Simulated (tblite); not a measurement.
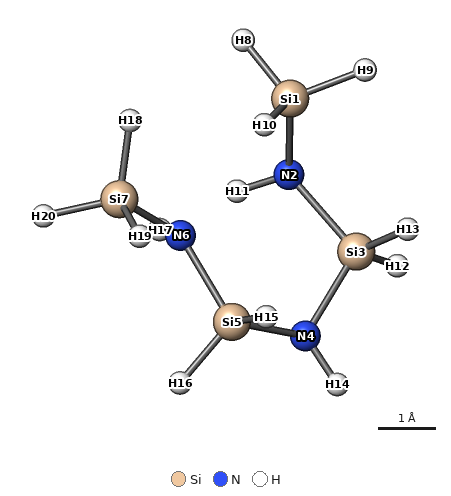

**Figure 1.** The structure as given in the input (ball-and-stick view, seen at a tilt; atoms are numbered from 1 in the order of the input). Bond lengths as drawn: H–N 1.01 to 1.03 Å, H–Si 1.41 to 1.43 Å and N–Si 1.80 to 1.84 Å.

**Si4N3H13: geometry relaxation (part 1 of 2)**

System: Si4N3H13, SMILES [SiH3]N[SiH2]N[SiH2]N[SiH3].
Method: GFN2-xTB geometry optimisation, gas phase (tblite 0.8.0).

## The input
```
{"job": {"kind": "relax", "xc": "GFN2-xTB", "basis": "xTB"}, "charge": 0, "multiplicity": 1}
Si    -0.398946     2.288249    -1.195293
N     -1.502130     1.101548    -1.986583
Si    -0.741567     0.051279    -3.280401
N     -0.609482    -1.655826    -2.677978
Si     0.027625    -1.852298    -0.984625
N     -0.666400    -0.567817     0.085684
Si     0.136458    -0.341597     1.724140
H     -1.168498     3.126422    -0.368861
H      0.240772     3.086400    -2.182494
H      0.578063     1.613003    -0.432622
H     -2.172723     0.628450    -1.379848
H     -1.551003     0.101215    -4.443522
H      0.541722     0.558562    -3.593459
H     -0.280819    -2.355901    -3.360723
H      1.457539    -1.739250    -1.004802
H     -0.344008    -3.115079    -0.462984
H     -1.675941    -0.466185     0.078212
H      0.309411     1.033869     1.969091
H      1.408308    -1.001367     1.704442
H     -0.692157    -0.921886     2.708828
```

The first line tells a small driver script what to run in tblite; the rest is the geometry in Å.

Run on 1 CPU thread, shared host.

Run as:
```bash
OMP_NUM_THREADS=1 python <driver script> task.json out
```

## What the program printed
```
step      E/eV     max force
  0    -609.93960    2.933
  1    -610.47439    1.126
  2    -610.65962    0.797
  3    -610.71496    0.654
  4    -610.83551    0.785
  5    -610.89477    0.653
  6    -610.95621    0.575
  7    -611.00116    0.512
  8    -611.03418    0.356
  9    -611.05238    0.258
 10    -611.06876    0.311
 11    -611.08645    0.353
 12    -611.10899    0.370
 13    -611.13152    0.324
 14    -611.15005    0.322
 15    -611.16459    0.260
 16    -611.17784    0.270
 17    -611.18632    0.216
 18    -611.19214    0.203
 19    -611.19941    0.255
 20    -611.20803    0.311
 21    -611.21480    0.208
 22    -611.21834    0.109
 23    -611.22042    0.117
 24    -611.22274    0.187
 25    -611.22622    0.213
 26    -611.22971    0.153
 27    -611.23197    0.086
 28    -611.23343    0.115
 29    -611.23524    0.170
 30    -611.23770    0.172
 31    -611.23993    0.105
 32    -611.24116    0.072
 33    -611.24180    0.067
 34    -611.24245    0.094
 35    -611.24379    0.118
 36    -611.24551    0.101
 37    -611.24651    0.058
 38    -611.24698    0.044
 39    -611.24732    0.042
 40    -611.24776    0.050
 41    -611.24832    0.053
 42    -611.24896    0.064
 43    -611.24961    0.064
 44    -611.25023    0.057
 45    -611.25074    0.050
 46    -611.25108    0.038
 47    -611.25135    0.040
 48    -611.25171    0.043
 49    -611.25225    0.067
 50    -611.25291    0.075
 51    -611.25346    0.055
 52    -611.25380    0.040
 53    -611.25405    0.040
 54    -611.25439    0.052
 55    -611.25492    0.055
 56    -611.25568    0.067
 57    -611.25645    0.061
 58    -611.25707    0.051
 59    -611.25743    0.042
 60    -611.25768    0.041
 61    -611.25794    0.037
 62    -611.25843    0.050
 63    -611.25907    0.048
 64    -611.25956    0.058
 65    -611.25987    0.059
 66    -611.26012    0.042
 67    -611.26042    0.053
 68    -611.26092    0.055
 69    -611.26142    0.058
 70    -611.26192    0.067
 71    -611.26233    0.078
 72    -611.26286    0.071
 73    -611.26334    0.058
 74    -611.26400    0.070
 75    -611.26460    0.067
 76    -611.26550    0.096
 77    -611.26613    0.050
 78    -611.26657    0.059
 79    -611.26693    0.047
 80    -611.26748    0.084
 81    -611.26806    0.104
 82    -611.26860    0.098
 83    -611.26902    0.062
 84    -611.26940    0.045
 85    -611.26977    0.049
 86    -611.27009    0.052
 87    -611.27030    0.038
 88    -611.27045    0.036
 89    -611.27058    0.028
 90    -611.27072    0.023
 91    -611.27084    0.026
 92    -611.27096    0.029
 93    -611.27108    0.027
 94    -611.27120    0.026
 95    -611.27132    0.027
 96    -611.27144    0.030
 97    -611.27156    0.026
 98    -611.27165    0.021
 99    -611.27172    0.020
100    -611.27179    0.017
101    -611.27187    0.018
102    -611.27197    0.020
103    -611.27207    0.022
104    -611.27218    0.022
105    -611.27229    0.022
106    -611.27240    0.023
107    -611.27252    0.021
108    -611.27266    0.029
109    -611.27280    0.034
110    -611.27295    0.030
111    -611.27307    0.028
112    -611.27316    0.017
113    -611.27324    0.022
114    -611.27333    0.029
115    -611.27342    0.024
116    -611.27349    0.017
117    -611.27354    0.013
118    -611.27357    0.014
119    -611.27360    0.011
120    -611.27363    0.013
121    -611.27366    0.014
122    -611.27369    0.015
123    -611.27372    0.016
124    -611.27375    0.013
125    -611.27378    0.013
126    -611.27382    0.015
127    -611.27385    0.020
128    -611.27389    0.024
129    -611.27394    0.020
130    -611.27398    0.016
131    -611.27402    0.022
132    -611.27408    0.023
133    -611.27416    0.032
134    -611.27425    0.038
135    -611.27435    0.030
136    -611.27447    0.033
137    -611.27462    0.043
138    -611.27474    0.061
139    -611.27496    0.028
140    -611.27522    0.043
141    -611.27545    0.038
142    -611.27568    0.038
143    -611.27592    0.032
144    -611.27611    0.067
145    -611.27634    0.054
146    -611.27658    0.052
147    -611.27698    0.035
148    -611.27726    0.043
149    -611.27758    0.036
150    -611.27785    0.036
151    -611.27824    0.051
152    -611.27820    0.111
153    -611.27890    0.043
154    -611.27913    0.029
155    -611.27941    0.046
156    -611.27950    0.036
157    -611.27965    0.028
158    -611.27980    0.024
159    -611.27988    0.026
160    -611.27995    0.017
161    -611.28005    0.020
162    -611.28015    0.030
163    -611.28030    0.039
164    -611.28046    0.035
165    -611.28060    0.023
166    -611.28069    0.021
167    -611.28078    0.026
168    -611.28089    0.025
169    -611.28109    0.032
170    -611.28122    0.031
171    -611.28142    0.036
172    -611.28163    0.037
173    -611.28186    0.035
174    -611.28205    0.026
175    -611.28223    0.044
176    -611.28237    0.036
177    -611.28260    0.054
178    -611.28282    0.042
179    -611.28313    0.033
180    -611.28324    0.030
181    -611.28344    0.026
182    -611.28366    0.043
183    -611.28398    0.055
184    -611.28450    0.086
185    -611.28506    0.071
186    -611.28575    0.118
187    -611.28635    0.085
188    -611.28717    0.067
189    -611.28774    0.067
190    -611.28846    0.065
191    -611.28898    0.052
192    -611.28960    0.046
193    -611.29010    0.057
194    -611.29070    0.075
195    -611.29121    0.062
196    -611.29190    0.046
197    -611.29229    0.061
198    -611.29300    0.074
199    -611.29393    0.059
200    -611.29421    0.043
201    -611.29421    0.043
202    -611.29934    0.059
203    -611.30041    0.029
204    -611.30115    0.040
205    -611.30164    0.034
206    -611.30187    0.021
207    -611.30196    0.015
208    -611.30199    0.009
209    -611.30199    0.012
210    -611.30201    0.008
```

## Trajectory as extended XYZ (Å, eV, eV/Å), 11 of the 28 frames kept, from step=0 to step=210
```
20
Properties=species:S:1:pos:R:3:forces:R:3 step=0 energy=-609.93960
Si   -0.3989    2.2882   -1.1953   -1.3740  -1.7270  -1.1370
N    -1.5021    1.1015   -1.9866    1.5510   0.0030  -0.9300
Si   -0.7416    0.0513   -3.2804   -1.0790  -0.7700   2.6170
N    -0.6095   -1.6558   -2.6780    0.5060   0.9250   0.7750
Si    0.0276   -1.8523   -0.9846   -1.5150   1.9020  -1.0520
N    -0.6664   -0.5678    0.0857    1.6200  -1.3020   1.0420
Si    0.1365   -0.3416    1.7241   -0.9690  -0.6760  -2.5550
H    -1.1685    3.1264   -0.3689   -0.9040   0.7280   0.7670
H     0.2408    3.0864   -2.1825    0.3070   0.4430  -0.7910
H     0.5781    1.6130   -0.4326    0.9610  -0.3520   0.5470
H    -2.1727    0.6284   -1.3798    0.4380   0.3900  -0.5080
H    -1.5510    0.1012   -4.4435   -0.7390  -0.1380  -0.7020
H     0.5417    0.5586   -3.5935    1.0060   0.4460  -0.1630
H    -0.2808   -2.3559   -3.3607   -0.3290   0.7140   0.7160
H     1.4575   -1.7392   -1.0048    0.6090   0.2160   0.0900
H    -0.3440   -3.1151   -0.4630   -0.3980  -1.0540   0.1950
H    -1.6759   -0.4662    0.0782    0.4590  -0.1880   0.0970
H     0.3094    1.0339    1.9691    0.0680   1.2450   0.1820
H     1.4083   -1.0014    1.7044    0.5100  -0.2960  -0.0620
H    -0.6922   -0.9219    2.7088   -0.7260  -0.5110   0.8700
20
Properties=species:S:1:pos:R:3:forces:R:3 step=24 energy=-611.22274
Si   -0.3714    2.3951   -1.2650    0.0240   0.0120  -0.0240
N    -1.2862    1.1958   -2.1087   -0.0080   0.0480  -0.0170
Si   -0.7134    0.0570   -3.2770   -0.0500  -0.0440   0.1750
N    -0.5797   -1.4913   -2.5090   -0.0040  -0.0420   0.0090
Si    0.0837   -1.9387   -0.9682   -0.0920   0.1260   0.0280
N    -0.5564   -0.9098    0.2699    0.0350  -0.0100  -0.0100
Si    0.0977   -0.4481    1.8046    0.0110  -0.0390  -0.0100
H    -1.3421    3.0543   -0.3803    0.0520   0.0120  -0.0660
H     0.1794    3.2856   -2.2938   -0.0640   0.0350   0.0520
H     0.7482    1.8616   -0.4802   -0.0220   0.0020  -0.0230
H    -2.1716    0.9535   -1.6940    0.0210   0.0110  -0.0390
H    -1.7083   -0.1181   -4.3414    0.0020   0.0260   0.0250
H     0.5592    0.5864   -3.7555    0.0460   0.0020  -0.0520
H    -0.6259   -2.2641   -3.1525    0.0000   0.0090   0.0190
H     1.5382   -1.8015   -0.8989    0.0520  -0.0050  -0.0260
H    -0.3426   -3.3351   -0.8073   -0.0030  -0.0290   0.0610
H    -1.4615   -0.5126    0.0702    0.0650  -0.0640  -0.0320
H     0.1293    1.0153    1.9285   -0.0270  -0.0450  -0.0140
H     1.4392   -1.0225    1.8738   -0.0020   0.0100  -0.0060
H    -0.7195   -0.9908    2.9009   -0.0350  -0.0150  -0.0520
20
Properties=species:S:1:pos:R:3:forces:R:3 step=40 energy=-611.24776
Si   -0.3630    2.4718   -1.2964    0.0050  -0.0180   0.0150
N    -1.2552    1.2429   -2.1203   -0.0140  -0.0160  -0.0080
Si   -0.7128    0.0375   -3.2326   -0.0180  -0.0040  -0.0460
N    -0.5888   -1.5141   -2.4695   -0.0330  -0.0130   0.0010
Si    0.1253   -1.9756   -0.9598    0.0000  -0.0220   0.0130
N    -0.5072   -0.9321    0.2597   -0.0040   0.0080   0.0140
Si    0.0839   -0.4946    1.8219   -0.0130   0.0230   0.0020
H    -1.3302    3.1118   -0.3980    0.0150  -0.0030  -0.0040
H     0.1318    3.4327   -2.2867   -0.0060   0.0090  -0.0290
H     0.7687    1.9160   -0.5548    0.0340   0.0110   0.0210
H    -2.1862    1.0855   -1.7723   -0.0170   0.0030  -0.0080
H    -1.7461   -0.1312   -4.2640    0.0190   0.0060   0.0200
H     0.5584    0.5128   -3.7816   -0.0160   0.0020   0.0360
H    -0.6889   -2.2833   -3.1099    0.0000  -0.0030  -0.0110
H     1.5846   -1.8503   -0.9480    0.0120   0.0190   0.0090
H    -0.2902   -3.3725   -0.7510    0.0110   0.0210  -0.0080
H    -1.4140   -0.5523    0.0389    0.0300   0.0100  -0.0220
H     0.0581    0.9683    1.9406   -0.0070  -0.0180   0.0230
H     1.4407   -1.0228    1.9343   -0.0060  -0.0080  -0.0070
H    -0.7726   -1.0788    2.8654    0.0060  -0.0070  -0.0120
20
Properties=species:S:1:pos:R:3:forces:R:3 step=64 energy=-611.25956
Si   -0.3461    2.4773   -1.3277   -0.0020  -0.0100  -0.0170
N    -1.2602    1.2113   -2.0699   -0.0460   0.0310  -0.0020
Si   -0.7360    0.0089   -3.1964    0.0090   0.0070   0.0230
N    -0.6393   -1.5424   -2.4353   -0.0070  -0.0170  -0.0110
Si    0.1578   -1.9596   -0.9528    0.0150  -0.0010  -0.0270
N    -0.4840   -0.8953    0.2410    0.0330  -0.0020  -0.0070
Si    0.0429   -0.5458    1.8456    0.0100  -0.0160   0.0010
H    -1.2628    3.1269   -0.3869   -0.0160  -0.0090   0.0130
H     0.0751    3.4371   -2.3573    0.0050  -0.0020   0.0080
H     0.8327    1.9395   -0.6476   -0.0050  -0.0010  -0.0030
H    -2.2363    1.1637   -1.8252    0.0570   0.0070   0.0010
H    -1.7534   -0.1307   -4.2403   -0.0250  -0.0090  -0.0320
H     0.5554    0.4697   -3.7038    0.0100   0.0090  -0.0170
H    -0.7621   -2.3132   -3.0692    0.0090  -0.0180   0.0200
H     1.6154   -1.7837   -1.0172   -0.0280  -0.0080   0.0030
H    -0.1895   -3.3642   -0.6971   -0.0070   0.0160   0.0060
H    -1.2723   -0.3585   -0.0827    0.0210   0.0060   0.0090
H    -0.0401    0.9043    2.0448   -0.0020  -0.0010   0.0220
H     1.4142   -1.0406    1.9718   -0.0280   0.0140   0.0030
H    -0.8152   -1.2328    2.8224   -0.0030   0.0040   0.0050
```
